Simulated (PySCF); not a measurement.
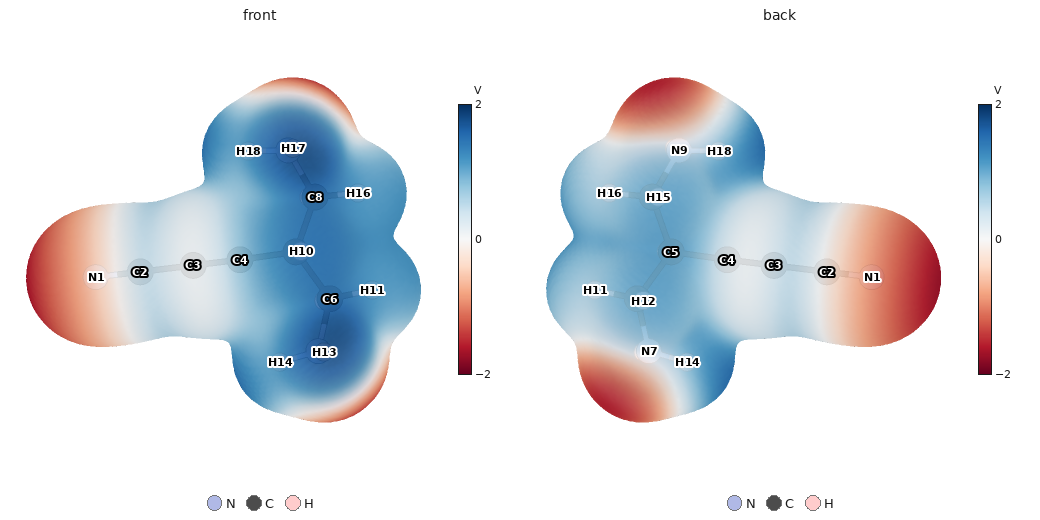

C6H9N3. The molecular electrostatic potential painted on the density surface at 0.002 e/bohr³, seen from the front and from behind; red is negative and blue positive.

Geometry: GFN2-xTB, NEB image 0 of 0 to 8.

All numbers below come from PBE0/pcSseg-1, SCF density, gas phase, non-relativistic (PySCF 2.14.0).

```xyz
18

N     3.8867   -1.3979    2.2051
C     2.9274   -1.0208    1.6960
C     1.7887   -0.5735    1.1006
C     0.7726   -0.1614    0.5906
C    -0.4408    0.2835   -0.0413
C    -0.1191    0.9930   -1.3850
N     0.6705    2.1959   -1.2782
C    -1.3865   -0.9284   -0.2661
N    -1.8191   -1.6077    0.9307
H    -0.9408    1.0018    0.6248
H    -1.0655    1.2538   -1.8672
H     0.4153    0.2960   -2.0364
H     0.2112    2.8873   -0.6952
H     1.5828    2.0004   -0.8808
H    -0.8801   -1.6584   -0.9032
H    -2.2770   -0.5745   -0.7926
H    -2.3034   -0.9748    1.5579
H    -1.0316   -2.0080    1.4287
```

Describe the electrostatic potential map.

The most negative region (about −1.7 V, or −39 kcal/mol for a unit charge) lies over N1, the most positive (about +1.8 V, or +42 kcal/mol for a unit charge) over H13 and H17. N1 is a likely acceptor of a hydrogen bond.

The PBE0/pcSseg-1 NMR shielding run behind this (18 atoms in its input) needed 58 s of wall time on one thread of Intel Xeon Platinum 8259CL, with a peak memory of 0.87 GiB. The host was shared with other jobs.
